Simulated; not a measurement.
# Electron bands of Sb

Two layers of Sb; a = 4.078 Å in the plane. The bands below were calculated with the PBE functional (a plane-wave cutoff of 420 eV and 6 × 6 × 1 k-points). Dots are the computed points. Zero is the top of the valence band.

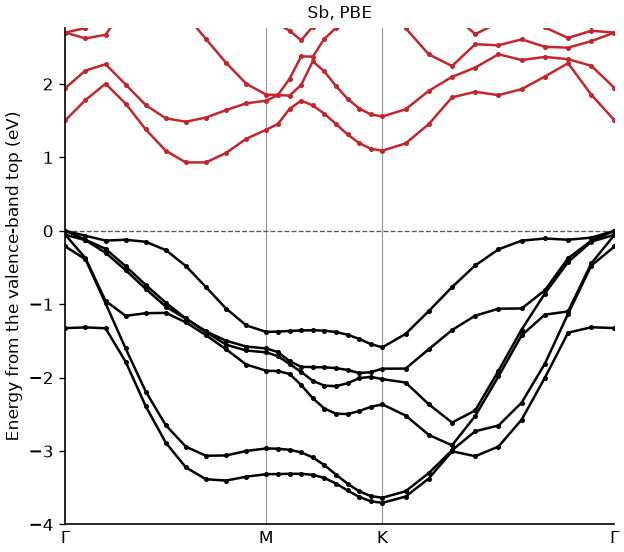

Along this path the valence-band top lies at Γ and the conduction-band bottom between M and Γ (about 40 % of the way from M). That makes an indirect gap of 0.93 eV. Vertical transitions start at 1.35 eV, between Γ and M (about 50 % of the way from Γ). The top valence bands (6 of them) reach down to −3.7 eV. Gaps from PBE tend to fall short of measured ones, often by a third or more. Spin–orbit coupling is left out.

| point | highest filled (eV) | lowest empty (eV) | difference (eV) |
| --- | --- | --- | --- |
| Γ | 0.00 | 1.50 | 1.50 |
| M | −1.38 | 1.38 | 2.76 |
| K | −1.59 | 1.09 | 2.68 |

Cost of the run (SCF and bands, PBE, Sb, 4 atoms, k-mesh 6×6×1, cutoff 420 eV): 9.4 s of wall time on 4 threads of Arm Neoverse V1, shared host.
